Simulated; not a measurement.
**C2H6ClInO2 (SMILES C[O][In]([Cl])[O]C): density, localisation and related maps**

The calculation's input:

```
crystal:
  periodic: [false, false, false]
  atoms:
    - {symbol: C, position_ang: [-0.515583, -1.214511, 2.307174]}
    - {symbol: O, position_ang: [-0.276384, -1.882407, 1.087778]}
    - {symbol: In, position_ang: [0.082024, -0.885563, -0.562379]}
    - {symbol: Cl, position_ang: [0.456444, -1.996625, -2.549344]}
    - {symbol: O, position_ang: [0.083622, 1.082306, -0.553243]}
    - {symbol: C, position_ang: [0.414872, 1.839975, -1.693720]}
    - {symbol: H, position_ang: [-0.689605, -1.976372, 3.073040]}
    - {symbol: H, position_ang: [-1.400340, -0.567750, 2.268936]}
    - {symbol: H, position_ang: [0.335969, -0.602898, 2.628735]}
    - {symbol: H, position_ang: [1.491510, 2.044142, -1.737010]}
    - {symbol: H, position_ang: [0.126369, 1.360246, -2.637066]}
    - {symbol: H, position_ang: [-0.108888, 2.799465, -1.632890]}
basis:
  gaussian: {orbitals: def2-TZVPP}
hamiltonian: {xc: pbe0, dispersion: d4}
output: {orbitals: {seedname: orbitals}}
```

Launched as:

```sh
dft run in.yaml --threads 4 --pin off --events-out ev --progress --plain --max-ram 11315MiB
```

Geometry: PBE0-D4/def2-TZVP; core potentials replace the inner electrons of In.

These are results of an electronic-structure code, RKS PBE0-D4/def2-TZVPP, not measurements.

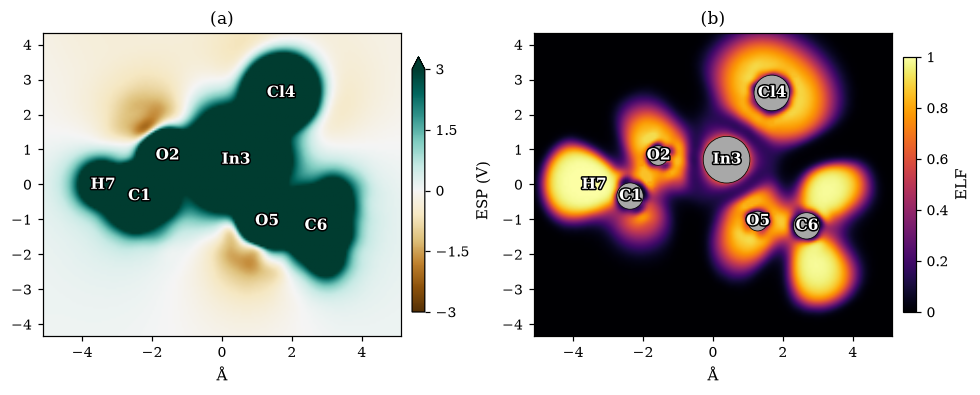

Figure 1. (a) molecular electrostatic potential; (b) electron localisation function on the plane of atoms O2, In3 and O5. Grey discs cover the atomic cores in the ELF map.

> What do the fields say about this system?

The plane passes through C, O, In, Cl and H nuclei.
C–O (1.41 Å): the ELF peaks at about 0.90 between the atoms: a shared but strongly polarised pair.
In–O (1.96 Å): the ELF peaks at about 0.85 in the valence shell of O, 0.6 Å from its nucleus, and drops to about 0.15 between the two atoms.
In–Cl (2.31 Å): the ELF peaks at about 0.80 in the valence shell of Cl, 0.8 Å from its nucleus, and drops to about 0.15 between the two atoms.
C–H (1.09 Å): the ELF climbs to about 1 towards the hydrogen, as it does in any bond to H: a covalent bond by its length.
The ELF also peaks beside O5, O2 and Cl4, away from the bonds: lone-pair regions.
In this plane, outside the dense part of the molecule, the potential is most negative (−1.9 V) near O2.

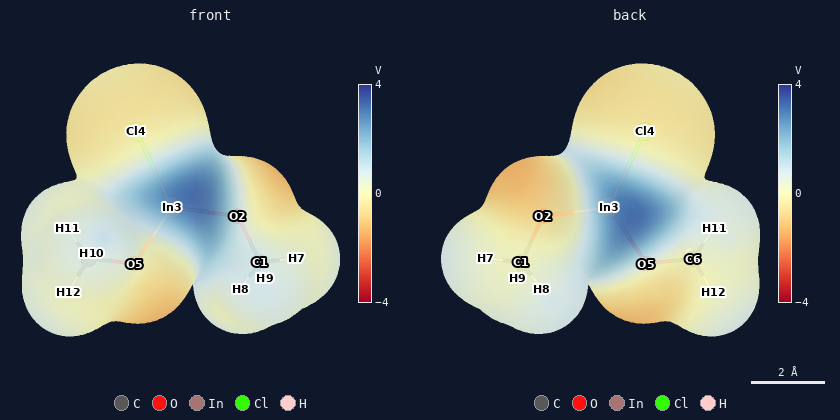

Figure 2. The electrostatic potential painted on the density surface at 0.002 e/bohr³, seen from the front and from behind; the colour scale runs from red (negative) to blue (positive).

> Describe the electrostatic potential map.

The most negative region (about −1.3 V) lies over O2 and O5, the most positive (about +3.3 V) over In3.

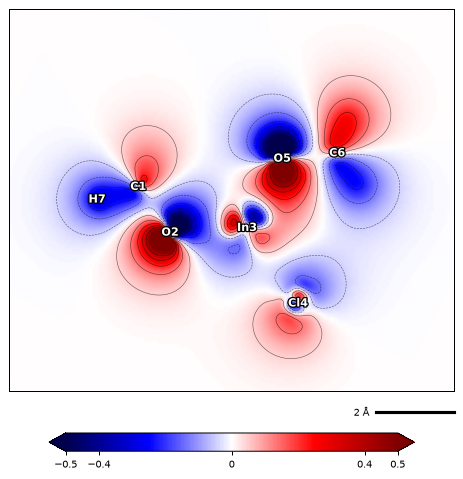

Figure 3. The HOMO−1 on the plane of atoms Cl4, In3 and O5 (values in Å⁻³ᐟ²; the overall sign is arbitrary).

> Where does this orbital lie, and at what energy?

It lies mainly on O5 (about 30 %), O2 (about 25 %), In3 (about 10 %), C6 (about 10 %) and C1 (about 5 %). Its energy is −8.10 eV.

The PBE0-D4/def2-TZVPP single point behind this (12 atoms in its input) needed 4 s (wall time) on 4 threads of Arm Neoverse V2. The host was shared, so the time is rough. The program was a development build.
